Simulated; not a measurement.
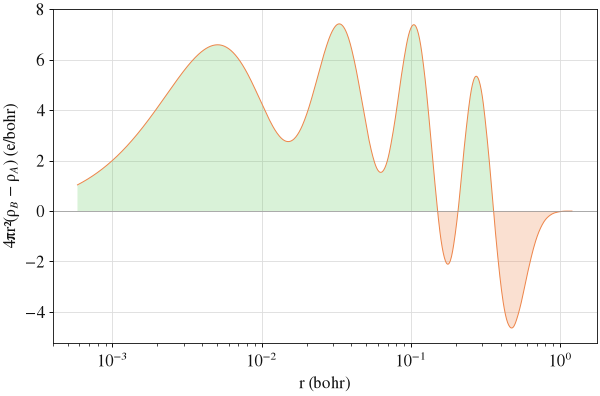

Two nuclei with the same 52 electrons, [Kr] 4d10 4f6 (4f5/2: 6), were computed: Ra³⁶⁺; Rn³⁴⁺. Level of theory: Dirac Kohn-Sham, LDA (Slater exchange, Perdew-Wang correlation), spin-unpolarised, spherical densities, finite nucleus. Computed with the in-house radial solver.

The plot shows the radial density of run B less that of run A; on the logarithmic r axis, areas aren't charges.

Which run is A and which is B? Where does the charge move?

Answer. A is Rn³⁴⁺; B is Ra³⁶⁺. B holds 1.2 electrons more than A where the difference is positive (most at r = 0.033 bohr) and 1.2 electrons fewer where it is negative (most at r = 0.47 bohr), with no net change. The larger nuclear charge draws every shell in.

Timing: two timed runs behind this needed 0.1 s of wall time each, on one thread (processor not recorded).
